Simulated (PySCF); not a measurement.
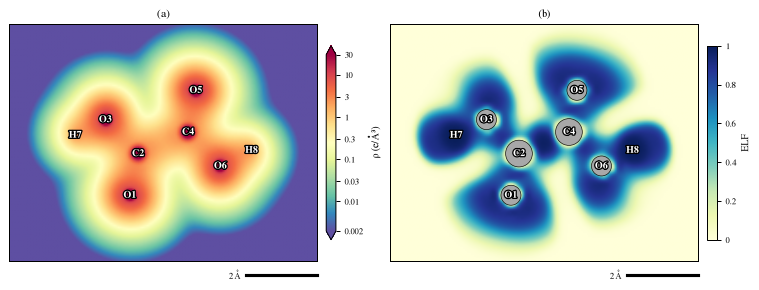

Figure. C2H2O4 (oxalic acid). (a) electron density; (b) electron localisation function on the molecular plane. Grey discs cover the atomic cores in the ELF map.

Geometry: PBE0-D3(BJ)/def2-SVP.

Theory: PBE0/pcSseg-1, SCF density, gas phase, non-relativistic in PySCF 2.14.0.

The calculation's input:

```
{"job": {"kind": "nmr", "xc": "PBE0", "basis": "pcSseg-1"}, "charge": 0, "multiplicity": 1}
O      0.953730    -0.476488    -1.396680
C      0.709032    -0.173063    -0.264898
O      1.599198    -0.072948     0.712739
C     -0.696600     0.155732     0.254586
O     -0.947539     0.418176     1.395349
O     -1.579785     0.104544    -0.733170
H      2.462785    -0.288752     0.327843
H     -2.443653     0.316782    -0.346958
```

Launched as:

```sh
OMP_NUM_THREADS=1 python probes_run.py task.json out
```

What do the fields say about this system?

Answer.
- Atoms in the plane: O, C and H.
- C–O (1.20 Å): ρ at the midpoint is about 3.4 e/Å³; the ELF peaks at about 0.85 between the atoms: a multiple bond.
- C–C (1.53 Å): ρ at the midpoint is about 1.7 e/Å³; the ELF peaks at about 1 between the atoms; localised, covalent bonding.
- O–H (0.97 Å): ρ at the midpoint is about 3.7 e/Å³; the ELF climbs to about 1 towards the hydrogen, as it does in any bond to H; a covalent bond by its length.
- C–O (1.33 Å): ρ is about 2.5 e/Å³ halfway; the ELF peaks at about 0.90 between the atoms (a shared but strongly polarised pair).
- The ELF also peaks beside O1, O6, O3 and O5, away from the bonds: lone-pair regions.

Time and hardware: the PBE0/pcSseg-1 NMR shielding run behind this (8 atoms in its input) took 8.2 s of wall time on one thread of Arm Neoverse V2, with a peak memory of 0.52 GiB. The host was shared with other jobs.
